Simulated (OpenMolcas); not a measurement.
# C2H6BFN (SMILES [CH2]N(C)BF), step by step

We compute the energy (ROHF/ANO-R0), then a single-point energy (CASSCF(3,3)/ANO-R1), then an energy scan (CASPT2(3,3)/ANO-R1), then an energy scan (SC-NEVPT2(3,3)/ANO-R1), then the energy along one coordinate (MC-PDFT[tPBE](3,3)/ANO-R1) of C2H6BFN. 

Program for the calculation: OpenMolcas 26.06.

## Step 1: Starting point

C2H6BFN: 11 atoms, total charge 0, spin state doublet. As SMILES, `[CH2]N(C)BF`. Geometry: relaxed at PBE0-D4/def2-TZVP. This is one conformer, not always the lowest.

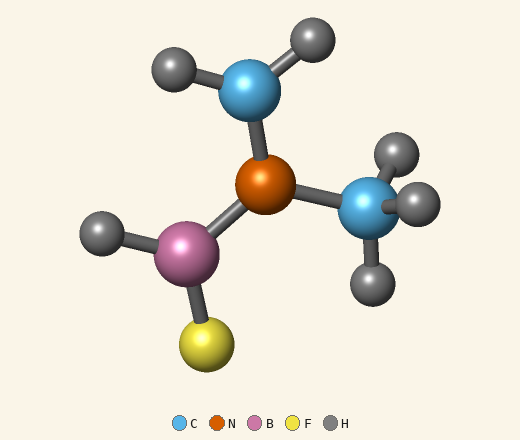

The structure, seen from a chosen angle (carbon blue, nitrogen orange, boron pink, fluorine yellow, hydrogen grey).

## Step 2: A single-point energy at ROHF/ANO-R0 (sfX2C) (run 1)

The input, struct.xyz:

```xyz
11

C      0.701600    -0.104700     1.290600
N      0.130900    -0.117000     0.039400
C     -0.917500     0.860900    -0.196900
B      0.535300    -1.024300    -0.960300
F     -0.055300    -0.989500    -2.159600
H      1.484100    -0.813100     1.510600
H      0.353500     0.610300     2.019600
H     -1.295100     0.759800    -1.211800
H     -1.742000     0.710000     0.505000
H     -0.528600     1.873800    -0.062400
H      1.398600    -1.823200    -0.753800
```

The input, step1.inp:

```
&gateway
  coord=struct.xyz
  basis=ANO-R0
  group=NoSym

&seward

&scf
  uhf
  spin=2
  prorbitals=0

&rasscf
  fileorb=$Project.UnaOrb
  spin=2
  nactel=1 0 0
  inactive=19
  ras2=1
  outorbitals=Canonical
  orblisting=Nothing
```

Run with:

```
$ export MOLCAS_MEM=1860
$ pymolcas step1.inp > step1.log
```

The program printed, shortened:

```text
--- Start Module: gateway ---
[...]
--- Stop Module: gateway /rc=_RC_ALL_IS_WELL_ ---
[...]
      Basis functions           31
[...]
--- Start Module: scf ---
[...]
       Convergence after  15 Iterations
[...]
::    Total SCF energy                               -257.2685721940
[...]
      Total spin, S                                     0.5068982295
[...]
--- Stop Module: scf /rc=_RC_ALL_IS_WELL_ ---
[...]
--- Start Module: rasscf ---
[...]
      Number of active orbitals                  1
[...]
      Spin quantum number                      0.5
[...]
      Active orbitals                            1
[...]
      Number of CSFs                             1
[...]
      Number of root(s) required                 1
[...]
      Convergence after  8 iterations
[...]
      printout of CI-coefficients larger than  0.05 for root  1
      energy=    -257.265694
      conf/sym  1     Coeff  Weight
             1  u   1.00000 1.00000
      Natural orbitals and occupation numbers for root  1
      sym 1:   1.000000
      ************************************************************************************************************************
      *                                                    Final results                                                     *
[...]
::    RASSCF root number  1 Total energy:   -257.26569375
[...]
      Total electronic charge=   39.000000
      Total            charge=   -0.000000
[...]
      Dipole Moment (debye):
      Origin of the operator (angstrom)=    0.0507   -0.2878   -0.4848
                   X= -8.2087E-01               Y=  1.2085E+00               Z=  7.3177E-01           Total=  1.6339E+00
      Quadrupole Moment (debye*angstrom):
[...]
--- Stop Module: rasscf /rc=_RC_ALL_IS_WELL_ ---
[...]
```

Wall time 7.2 s (1 thread of Intel Xeon Platinum 8259CL at 2.50GHz (Skylake/Cascade Lake), shared host); peak memory 0.38 GiB.

## Step 3: A single-point energy at CASSCF(3,3)/ANO-R1 (sfX2C, RICD fitting) (run 2)

struct.xyz is that of step 2.

The input, step2.inp:

```
>>> EXPORT MOLCAS_PRINT=2

&GATEWAY
 Coord=struct.xyz
 Basis=ANO-R0
 Group=NoSym

&SEWARD

&RASSCF
 FileOrb=$CurrDir/step1.RasOrb
 Alter=2
 1 17 19
 1 21 23
 Spin=2
 Nactel=3 0 0
 Inactive=18
 Ras2=3
 OrbListing=Nothing
>>> COPY $Project.RunFile RUNFIL1
>>> COPY $Project.RasOrb INPORB

&GATEWAY
 Coord=struct.xyz
 Basis=ANO-R1
 Group=NoSym
 RICD

&SEWARD
>>> COPY $Project.RunFile RUNFIL2

&EXPBAS

&RASSCF
 FileOrb=$Project.ExpOrb
 Spin=2
 Nactel=3 0 0
 Inactive=18
 Ras2=3
 OrbListing=Nothing
```

Run with:

```
$ export MOLCAS_MEM=1860
$ pymolcas step2.inp > step2.log
```

The program printed, shortened:

```text
--- Start Module: gateway ---
[...]
      Basis functions           31
[...]
      Number of active orbitals                  3
[...]
      Spin quantum number                      0.5
[...]
      Active orbitals                            3
[...]
      Number of CSFs                             8
[...]
      Number of root(s) required                 1
[...]
      Convergence after 14 iterations
[...]
      printout of CI-coefficients larger than  0.05 for root  1
      energy=    -257.277864
      conf/sym  111     Coeff  Weight
             1  2u0   0.99442 0.98888
             4  udu  -0.05162 0.00266
             8  0u2   0.08701 0.00757
      Natural orbitals and occupation numbers for root  1
      sym 1:   1.981305   1.000000   0.018695
      ************************************************************************************************************************
      *                                                    Final results                                                     *
[...]
::    RASSCF root number  1 Total energy:   -257.27786399
[...]
      Basis functions          100
[...]
--- Start Module: expbas ---
[...]
      Convergence after 17 iterations
[...]
::    RASSCF root number  1 Total energy:   -258.09634533
[...]
```

Wall time 19 s (1 thread of Intel Xeon Platinum 8259CL at 2.50GHz (Skylake/Cascade Lake), shared host); peak memory 0.38 GiB.

(Part 1 of 4 ends here.)
